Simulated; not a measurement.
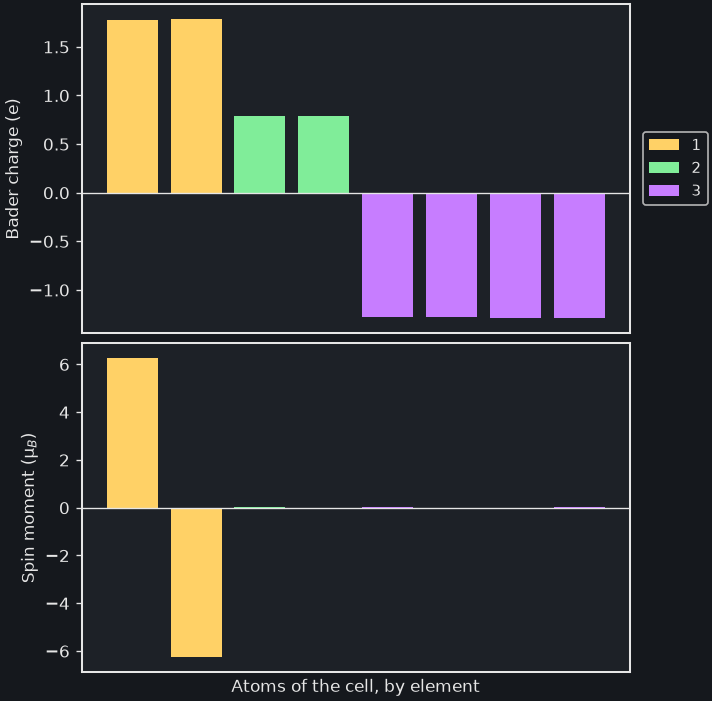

Bader charges of the atoms (positive: electrons lost), with their spin moments below.

System: RbEuS2, space group P1, 8 atoms in the cell.

Computed with an electronic-structure code: DFT with PBE, PAW plane waves, U = 7.07 eV, J = 0.63 eV on Eu f, spin-polarised, 3×4×3 k mesh, 420 eV cutoff, Fermi-Dirac smearing of 0.038 eV.

Q: Which number is which element?

A: 1 is Eu; 2 is Rb; 3 is S. The Bader charges are Eu +1.78 e, Rb +0.79 e and S −1.28 e.

The atoms aren't at rest in this cell (largest force 1.3 eV/Å), so the relaxed material can differ. Spin-orbit coupling is left out, which matters for Eu.

Time and hardware: the run behind this (8 atoms in its input) took 5 min (wall time) on one thread (processor not recorded). The program was a development build.
